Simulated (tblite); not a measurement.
Run report: C2H5AlOS, dissociation calculation

C2H5AlOS, computed with IPEA1-xTB, R-SCC, ALPB solvent acetone (tblite 0.8.0).

The geometry comes from this level: GFN2-xTB.

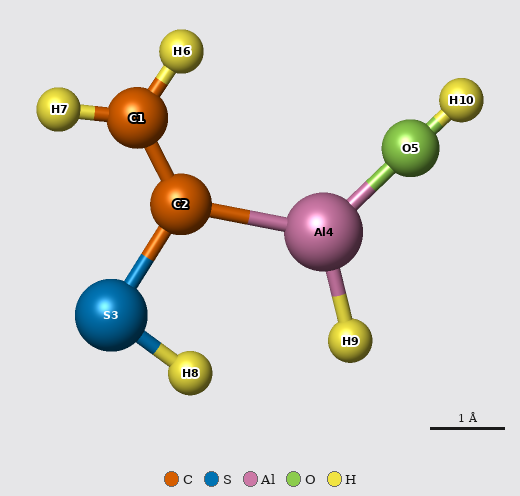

*The structure as given in the input (ball-and-stick view, seen on its broad side; atoms are numbered from 1 in the order of the input). Sticks mark near contacts.*

Results in brief:

| quantity | value |
| --- | --- |
| outcome | converged |
| total energy | −17.437233 hartree |
| basis functions | 43 |
| largest force | 1.203 eV/Å |
| HOMO | −10.57 eV |
| LUMO | −6.57 eV |
| dipole moment | 2.16 D |
| hardware | 1 thread of Intel Xeon @ 2.50GHz (Skylake/Cascade Lake), 189 GiB of memory available, shared host |
| peak memory | 0.069 GiB |

Input (run.py):
```python
"""IPEA1-xTB bond snapping energies"""
import json
import numpy as np
from tblite.interface import Calculator
from tblite.interface import symbols_to_numbers

geometry = """
C      0.300640     0.996520     1.481200
C     -0.267550     0.023990     0.769170
S     -1.485210    -1.046930     1.490270
Al     0.039620    -0.458260    -1.134390
O      1.082650     0.309540    -2.131420
H      1.040380     1.633710     1.018900
H      0.065870     1.195160     2.517220
H     -1.672510    -1.767290     0.368700
H     -0.782980    -1.640690    -1.661690
H      1.679090     0.754260    -2.717960
"""
lines = [l.split() for l in geometry.strip().splitlines()]
symbols = [l[0] for l in lines]
numbers = np.array(symbols_to_numbers(symbols))
positions = np.array([l[1:4] for l in lines], float) / 0.529177210903

def run(atoms, charge, uhf):
    tb = Calculator("IPEA1-xTB", numbers[atoms], positions[atoms], charge=charge, uhf=uhf)
    tb.set("verbosity", 0)
    tb.add("alpb-solvation", "acetone")
    return tb.singlepoint()

sp = run(list(range(len(numbers))), 0, 0)
a, b = [0, 1, 2, 3, 4, 5, 6, 7, 9], [8]  # atoms on either side of the bond
channels = [[0, 1, 0, 1], [1, 0, -1, 0]]  # charge and unpaired electrons of a, then of b
print(f"whole molecule: E = {sp.get('energy'):.8f} Eh")
print("fragment a:", " ".join(symbols[i] for i in a), "  fragment b:", " ".join(symbols[i] for i in b))
de = []
for qa, na, qb, nb in channels:
    ea, eb = run(a, qa, na).get("energy"), run(b, qb, nb).get("energy")
    de.append(float(ea + eb - sp.get("energy")))
    print(f"a({qa:+d}, {na}) + b({qb:+d}, {nb}): E(a) = {ea:.6f}, E(b) = {eb:.6f} Eh, snapping energy {de[-1] * 27.211386:.3f} eV")
out = {k: np.asarray(sp.get(k)).tolist() for k in ("energy", "gradient", "charges", "dipole", "orbital-energies", "orbital-occupations")}
out.update(symbols=symbols, positions=(positions * 0.529177210903).tolist(), snap=de)
json.dump(out, open("results.json", "w"))
```

Command:
```bash
python run.py
```

The program's output:
```
whole molecule: E = -17.43723302 Eh
fragment a: C C S Al O H H H H   fragment b: H
a(+0, 1) + b(+0, 1): E(a) = -16.827554, E(b) = -0.381420 Eh, snapping energy 6.211 eV
a(+1, 0) + b(-1, 0): E(a) = -16.469103, E(b) = -0.815733 Eh, snapping energy 4.147 eV
```

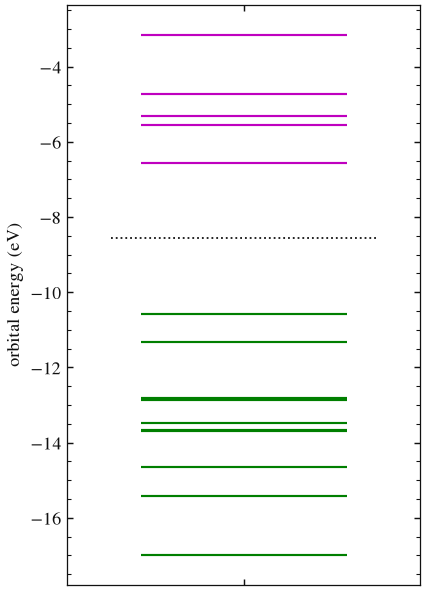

*Orbital energies near the frontier; the dotted line parts filled from empty levels, and levels within 0.02 eV of each other stand side by side.*

Highest filled −10.57 eV, lowest empty −6.57 eV, 4.00 eV apart.

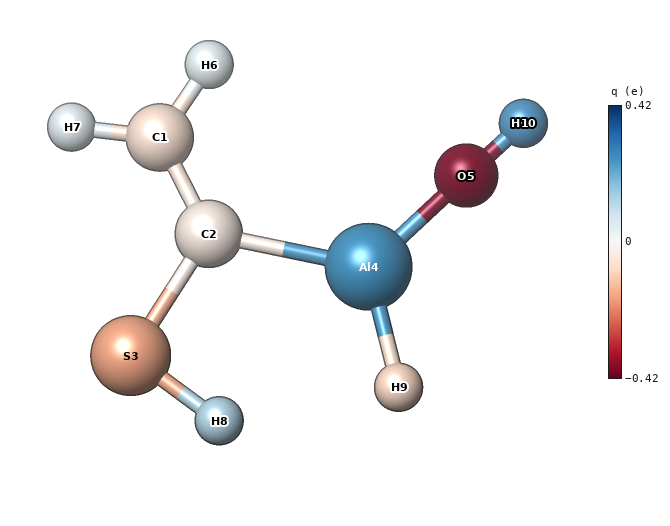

*Mulliken charges, as the colour of each atom (ball-and-stick view, seen at a tilt; atoms are numbered from 1 in the order of the input).*

By element: C −0.07 to −0.04, S −0.16, Al +0.25, O −0.40 and H −0.08 to +0.27 e.

The tblite run behind this (10 atoms in its input) took 0.41 s (wall time) on one thread of Intel Xeon at 2.5 GHz (Skylake/Cascade Lake). The machine was shared with other jobs, which can slow a run.
